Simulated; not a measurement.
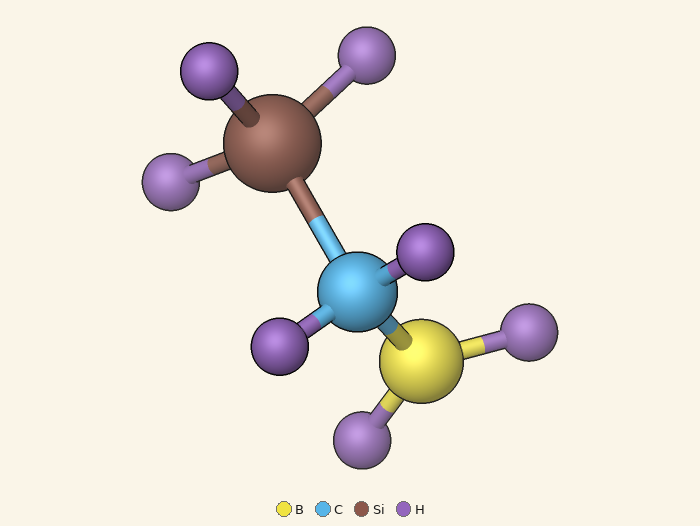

The geometry was computed by an optimisation with PBE0-D4/def2-TZVP. No frequency run is at hand to confirm it as a minimum. Properties computed with RKS PBE0-D4/def2-TZVPP.

> Give the LUMO energy (Kohn–Sham orbital) at this level.

−1.37 eV.

> Give the HOMO energy (Kohn–Sham orbital) at this level.

−9.05 eV.

> Give the dispersion correction at this level.

−13.2 kJ/mol.

Timing: the PBE0-D4/def2-TZVPP run behind this (10 atoms in its input) took 2.6 s (wall time) on 2 threads of Arm Neoverse V1. The host was shared with other jobs. The program was a development build.
